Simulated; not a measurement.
# What a change does: single-point calculation on C6F6

System: C6F6.
Method of run 1: RKS PBE0-D4/def2-TZVPPD.

The geometry comes from this level: PBE0-D4/def2-TZVPD. Text and figures count atoms from 1; the logs count them from 0 in places.

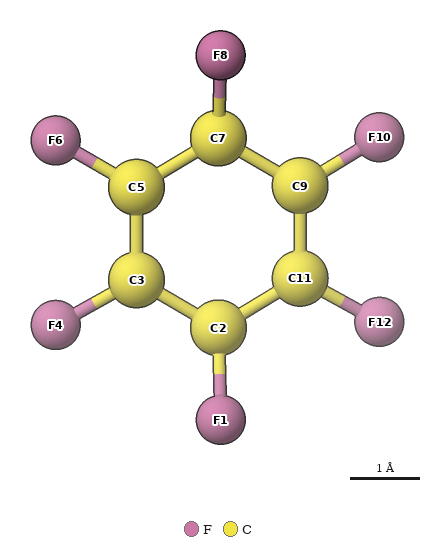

Figure 1. The structure as given in the input (ball-and-stick view, seen on its broad side; atoms are numbered from 1 in the order of the input). Bond lengths as drawn: C–C 1.37 to 1.40 Å and C–F 1.36 to 1.38 Å.

## Input file, run 1
```yaml
crystal:
  periodic: [false, false, false]
  atoms:
    - { symbol: F, position_ang: [-2.61453934, -0.60636616, 0.499614] }
    - { symbol: C, position_ang: [-1.35863867, -0.33286078, -0.0036545] }
    - { symbol: C, position_ang: [-0.9471567, 0.99659264, -0.10585162] }
    - { symbol: F, position_ang: [-1.88066607, 1.95864932, -0.35531351] }
    - { symbol: C, position_ang: [0.37963722, 1.32096032, -0.11209982] }
    - { symbol: F, position_ang: [0.76170615, 2.60472786, -0.36734013] }
    - { symbol: C, position_ang: [1.35896994, 0.3315779, -0.01652534] }
    - { symbol: F, position_ang: [2.60384486, 0.66944981, 0.47490021] }
    - { symbol: C, position_ang: [0.94794568, -1.00054684, 0.04438997] }
    - { symbol: F, position_ang: [1.88535946, -1.9853941, -0.05834822] }
    - { symbol: C, position_ang: [-0.37884899, -1.32491013, 0.05070585] }
    - { symbol: F, position_ang: [-0.75702353, -2.63140985, -0.04534687] }
basis:
  gaussian: { orbitals: def2-TZVPPD.json }
hamiltonian:
  xc: pbe0
  dispersion: d4
```

Launched with:
```bash
dft run input.yaml --threads 8 --pin off --max-ram 22528MiB --backend cpu --events-out ev --progress --plain --runs-dir out
```

Hardware: 8 threads of Intel Xeon @ 2.50GHz (Skylake/Cascade Lake), 189 GiB of memory available, shared host.

## Output (run 1)
```
Engine: dft, x86_64-unknown-linux-gnu
Functional definition: PBE0
  parameter a = 0.25
  parameter kappa = 0.804
  parameter beta = 0.06672455060314922
  exchange = (1 - a)*pbe_x(kappa = kappa, mu = beta*pi^2/3) + a*exact_x
  correlation = pbe_c(beta = beta)
2226 factors; their error is unknown
mean field evaluation 1: about -22504.0194 eV, gradient 4.3e1 eV
mean field evaluation 2: about -22505.6526 eV, gradient 2.9e1 eV
mean field evaluation 4: about -22507.0482 eV, gradient 1.5e0 eV
mean field evaluation 8: about -22507.0987 eV, gradient 7.8e-2 eV
mean field evaluation 16: about -22507.0987 eV, gradient 4.9e-5 eV
mean field -22507.09871849 eV, -827.1206220450 hartree, gradient 4.3e-5 eV, S^2 0.000000; 0 other end points of the search recorded, 0 dependent functions left out
reference -22507.09877639 eV, -827.1206241730 hartree; 45, 45 occupied and 417, 417 virtual orbitals, 2226 factors
Total energy: -22507.41044267 eV, -827.1320776973 hartree
```

For run 2 the input was changed thus:
```diff
-  xc: pbe0
+  xc: pbe
```

How does run 2 compare with run 1?

The total energies belong to different methods, so their difference says nothing on which is more stable or more accurate. The functional changes from PBE0 to PBE. On the same kind of shared host run 2 took about 0.59 times as long.

## Output (run 2)
```
Engine: dft, x86_64-unknown-linux-gnu
Functional definition: PBE
  parameter kappa = 0.804
  parameter beta = 0.06672455060314922
  exchange = pbe_x(kappa = kappa, mu = beta*pi^2/3)
  correlation = pbe_c(beta = beta)
2226 factors; their error is unknown
mean field evaluation 1: about -22500.4750 eV, gradient 5.9e1 eV
mean field evaluation 2: about -22497.0519 eV, gradient 6.8e1 eV
mean field evaluation 4: about -22507.5542 eV, gradient 3.6e0 eV
mean field evaluation 8: about -22507.5236 eV, gradient 7.0e-1 eV
mean field evaluation 16: about -22507.5242 eV, gradient 1.0e-4 eV
mean field -22507.52422647 eV, -827.1362591750 hartree, gradient 5.3e-6 eV, S^2 0.000000; 0 other end points of the search recorded, 0 dependent functions left out
reference -22507.52430548 eV, -827.1362620786 hartree; 45, 45 occupied and 417, 417 virtual orbitals, 2226 factors
Total energy: -22507.89335642 eV, -827.1498244502 hartree
```

## The two runs side by side

| quantity | run 1 | run 2 |
| --- | --- | --- |
| outcome | converged | converged |
| total energy (hartree) | −827.132078 | −827.149824 |
| basis functions | 462 | 462 |
| wall time (shared host) | 18 s | 10 s |
